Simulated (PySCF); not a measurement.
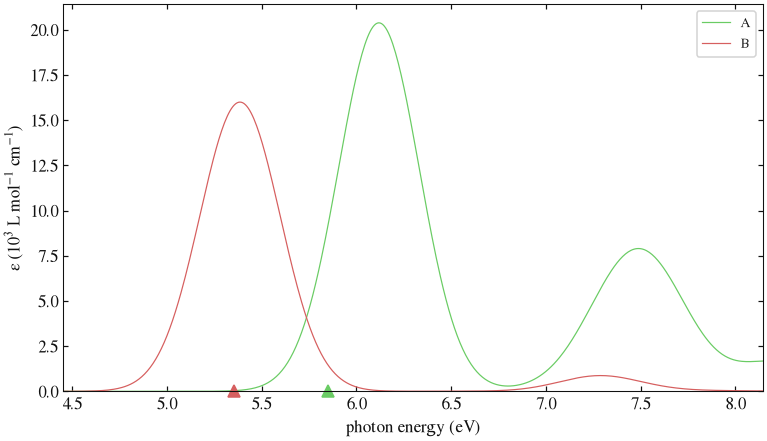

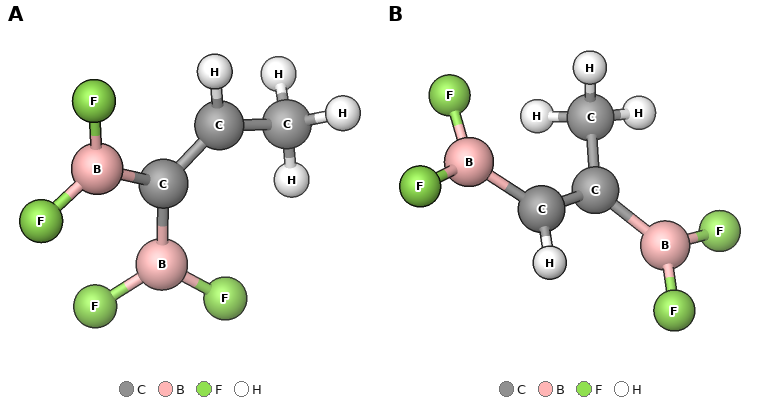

Related molecules: A is C₃H₄B₂F₄, SMILES CC=C(B(F)F)B(F)F; B is C₃H₄B₂F₄, SMILES C/C(=C\B(F)F)B(F)F. Vertical TDDFT absorption, B3LYP/def2-SVPD, PySCF, at a GFN2-xTB geometry (no frequency check); Gaussians of 1/e half-width 0.30 eV, triangles mark S1, and the range ends where the computed states of one molecule run out.

### How does the lowest singlet move?

A: 5.85 eV (f = 0.002, mainly HOMO−1 → LUMO (99 %)); B: 5.35 eV (f = 0.001, mainly HOMO−1 → LUMO (99 %)) (S2 lies within 0.06 eV, too close to order). From A to B it shifts 0.50 eV to the red.

### And the brightest state of each within the range drawn?

A: S2 at 6.12 eV, f = 0.38; B: S2 at 5.39 eV, f = 0.30.

Caveats, for all or some of the runs: core orbitals are frozen in the response; one conformer of a flexible molecule; the tight-binding geometry is rougher than a DFT one and adds to the error.

Time and hardware: of two timed runs behind this (TDDFT B3LYP/def2-SVPD; inputs of 13 atoms), the shorter took 1.7 min of wall time and the longer 1.8 min, on one thread of Intel Xeon at 2.5 GHz. The hosts were shared with other jobs, which can slow a run.
